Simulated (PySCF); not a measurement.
```xyz
9

O     2.2239   -0.7406   -0.1862
C     1.1775   -0.4615    0.3319
C     0.1251    0.3865   -0.3405
C    -1.2968    0.0182   -0.0056
O    -1.6119   -0.7714    0.8423
H     0.9222   -0.8055    1.3631
H     0.2863    0.3935   -1.4309
H     0.2708    1.4358   -0.0147
H    -2.0732    0.5529   -0.6115
```

Geometry: PBE0-D3(BJ)/def2-SVP.

Computed with PySCF 2.14.0, density-fitted response routines, DFT single point, gas phase, functional wB97X.

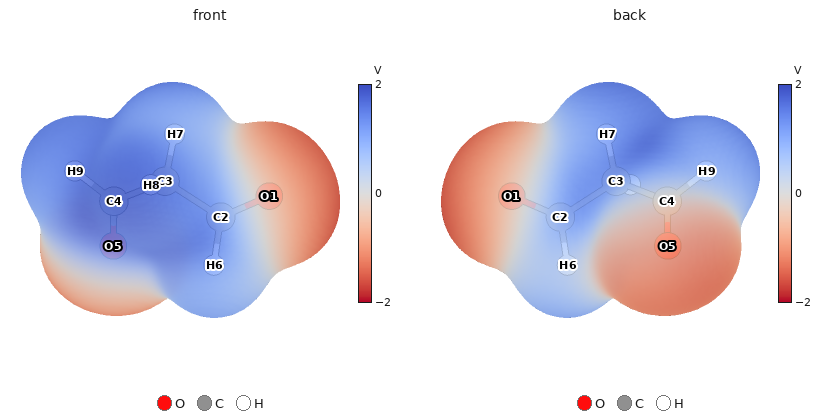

C3H4O2. The molecular electrostatic potential painted on the density surface at 0.002 e/bohr³, seen from the front and from behind; the colour scale runs from red (negative) to blue (positive).

Which sites attract a positive test charge, and which a negative one?

A positive charge is drawn to the negative regions and a negative charge to the positive ones. The most negative region (about −1.5 V, or −35 kcal/mol for a unit charge) lies over O1, the most positive (about +1.7 V, or +39 kcal/mol for a unit charge) over C4 and H8. O1 is a likely acceptor of a hydrogen bond.

The PySCF run behind this (9 atoms in its input) took 13 s on one thread of Arm Neoverse V1, with a peak memory of 0.62 GiB. The host was shared with other jobs.
